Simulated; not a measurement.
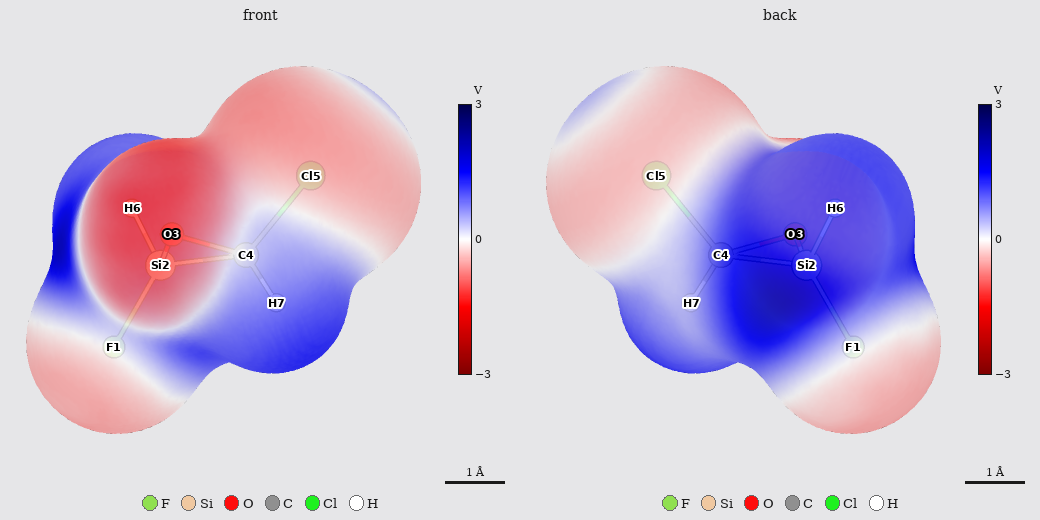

CH$_{2}$ClFOSi. The electrostatic potential painted on the density surface at 0.002 e/bohr³, seen from the front and from behind; red is negative and blue positive.

All numbers below come from RKS LDA/cc-pVDZ.

```xyz
7

F    -1.1471   -1.5622    1.2483
Si   -0.2420   -0.2686    0.8399
O     1.0637   -0.5909   -0.2118
C     0.0805    0.2134   -0.8871
Cl    0.6403    1.8454   -1.3012
H     0.0246    0.5570    2.0528
H    -0.3588   -0.2622   -1.7866
```

> Which sites attract a positive test charge, and which a negative one?

A positive charge is drawn to the negative regions and a negative charge to the positive ones. The most negative region (about −1.1 V) lies over O3, the most positive (about +2.0 V) over Si2. Cl5 shows a σ-hole: about +0.4 V at the tip opposite its bond, against about −0.4 V on its flanks. O3 is a likely acceptor of a hydrogen bond.

The LDA/cc-pVDZ relaxation behind this (7 atoms in its input) needed 11 s (wall time) on 2 threads of Arm Neoverse V1, with a peak memory of 0.17 GiB. The host was shared with other jobs. The program was a development build.
